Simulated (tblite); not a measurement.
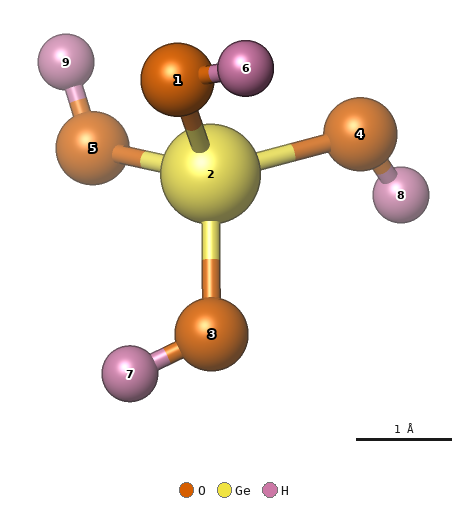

Fig. 1: The input geometry (ball-and-stick view, seen at a tilt; atoms are numbered from 1 in the order of the input). Sticks mark near contacts. Bond lengths as drawn: Ge–O 1.72 Å and H–O 0.95 to 0.96 Å.

Dissociation calculation, with input and output: GeH4O4

GeH4O4, computed with GFN2-xTB, R-SCC (tblite 0.8.0).

The geometry comes from this level: GFN2-xTB.

Input (script.py):
```python
# GFN2-xTB bond snapping energies
import json
import numpy as np
from tblite.interface import Calculator

symbols = ["O", "Ge", "O", "O", "O", "H", "H", "H", "H"]
numbers = np.array([8, 32, 8, 8, 8, 1, 1, 1, 1])
positions = np.array([  # bohr
    [-0.178730, 2.794999, -1.660446],
    [-0.005556, 0.003194, 0.001209],
    [2.780411, -1.621574, -0.441043],
    [-2.418471, -1.902992, -1.059456],
    [-0.197646, 0.748577, 3.160699],
    [-0.521546, 2.635544, -3.424656],
    [4.189107, -1.024326, 0.517709],
    [-2.253498, -3.661817, -0.689164],
    [-1.394089, 2.028394, 3.595128],
])

def run(atoms, charge, uhf):
    xtb = Calculator("GFN2-xTB", numbers[atoms], positions[atoms], charge=charge, uhf=uhf)
    xtb.set("verbosity", 0)
    return xtb.singlepoint()

result = run(list(range(len(numbers))), 0, 0)
a, b = [0, 1, 2, 3, 5, 6, 7], [4, 8]  # atoms on either side of the bond
channels = [[0, 1, 0, 1], [1, 0, -1, 0], [-1, 0, 1, 0]]  # charge and unpaired electrons of a, then of b
print(f"whole molecule: E = {result.get('energy'):.8f} Eh")
print("fragment a:", " ".join(symbols[i] for i in a), "  fragment b:", " ".join(symbols[i] for i in b))
de = []
for qa, na, qb, nb in channels:
    ea, eb = run(a, qa, na).get("energy"), run(b, qb, nb).get("energy")
    de.append(float(ea + eb - result.get("energy")))
    print(f"a({qa:+d}, {na}) + b({qb:+d}, {nb}): E(a) = {ea:.6f}, E(b) = {eb:.6f} Eh, snapping energy {de[-1] * 2625.4996:.3f} kJ/mol")
out = {k: np.asarray(result.get(k)).tolist() for k in ("energy", "gradient", "charges", "dipole", "orbital-energies", "orbital-occupations")}
out.update(symbols=symbols, positions=(positions * 0.529177210903).tolist(), snap=de)
json.dump(out, open("results.json", "w"))
```

Machine: 1 thread of Intel Xeon @ 2.50GHz (Skylake/Cascade Lake), 189 GiB of memory available, shared host.

Launch command:
```bash
python script.py
```

What the program printed:
```
whole molecule: E = -20.33189252 Eh
fragment a: O Ge O O H H H   fragment b: O H
a(+0, 1) + b(+0, 1): E(a) = -15.692428, E(b) = -4.428319 Eh, snapping energy 554.362 kJ/mol
a(+1, 0) + b(-1, 0): E(a) = -15.211941, E(b) = -4.681231 Eh, snapping energy 1151.860 kJ/mol
a(-1, 0) + b(+1, 0): E(a) = -15.899996, E(b) = -3.687063 Eh, snapping energy 1955.559 kJ/mol
```

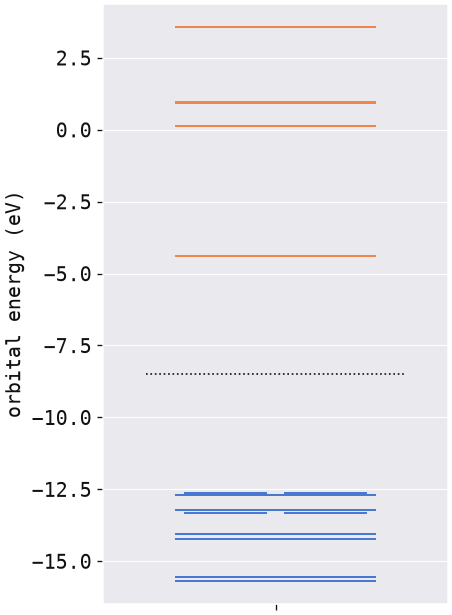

Fig. 2: Orbital energies near the frontier; the dotted line parts filled from empty levels, and levels within 0.02 eV of each other stand side by side. Highest filled −12.64 eV, lowest empty −4.37 eV, 8.27 eV apart.

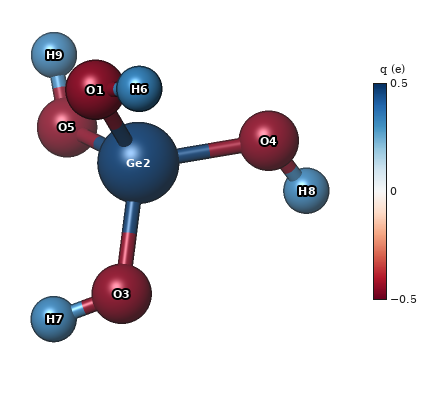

Fig. 3: Mulliken charges, as the colour of each atom (ball-and-stick view, seen at a tilt; atoms are numbered from 1 in the order of the input). By element: O −0.45, Ge +0.48 and H +0.33 e.

Summary:

- outcome: converged
- total energy: −20.331893 hartree
- basis functions: 29
- largest force: 0.021 eV/Å
- HOMO: −12.64 eV
- LUMO: −4.37 eV
- dipole moment: 0.05 D
- wall time: 0.54 s
- peak memory: 0.069 GiB
